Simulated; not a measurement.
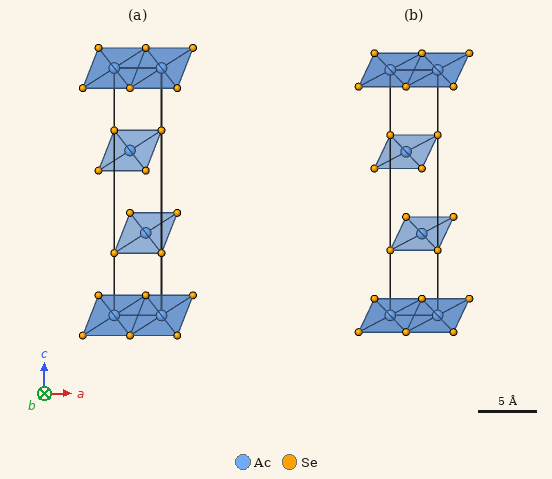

The structure of a crystal of AcSe₂ (built on the CdCl2 type) (coarse preliminary run) before (left) and after (right) a relaxation, at one scale.

Style: polyhedral. Shown: the conventional cell (3 times the calculation's cell), along the b axis. Lengths and directions refer to the drawn axes.

Computed with an electronic-structure code, DFT PBE, scalar-relativistic, plane waves, PAW.

Input
```yaml
crystal:
  lattice:
    - [2.3702803373, 1.3684819908, 7.1662501626]
    - [-2.3702803373, 1.3684819908, 7.1662501626]
    - [0.0, -2.7369639816, 7.1662501626]
  atoms:
    - { symbol: Ac, position: [0.0, 0.0, 0.0] }
    - { symbol: Se, position: [0.252, 0.252, 0.252] }
    - { symbol: Se, position: [0.748, 0.748, 0.748] }
basis:
  ecutwfc: 600
  ecutrho_ratio: 5
kpoints:
  mp_grid: { grid: [6, 6, 6] }
hamiltonian:
  xc: pbe
scf:
  occupations: { method: gaussian, width: 0.05 }
output:
  forces: true
  stress: true
  eigenvalues: true
relax:
  f_tol: 0.04
  max_steps: 40
  cell: { stress_tol: 0.4, fix: [volume] }
```

**Summarise the run.**

Over 2 accepted moves (3 points after the start) the energy falls by 86.4 meV per atom. Largest force component: 0.89 eV/Å at the start, 0.027 eV/Å at the end. Pressure: −3.60 GPa at the start and −0.31 GPa at the end. At 1 point the geometry stayed and the basis and grid were re-selected for the new cell (energy shift of less than 0.05 meV per atom at most each time). The largest moves relative to the cell, 0.28 Å, are those of Se2 and Se3. Se2 goes along +c. Ac stays in place. The drawn cell changes at constant volume: a = b 4.741 → 4.759 Å (+0.4 %), c 21.499 → 21.330 Å (−0.8 %). Some distances before and after: Ac1–Se2 3.248 → 3.108 Å. Among the angles between lasting bonds that change: Se2–Ac1–Se2 93.7° → 99.9°, Se2–Ac1–Se3 86.3° → 80.1°, Ac1–Se3–Ac1 93.7° → 99.9°. The space group stays R-3m (No. 166). The run took about 2 core-minutes on a shared host.
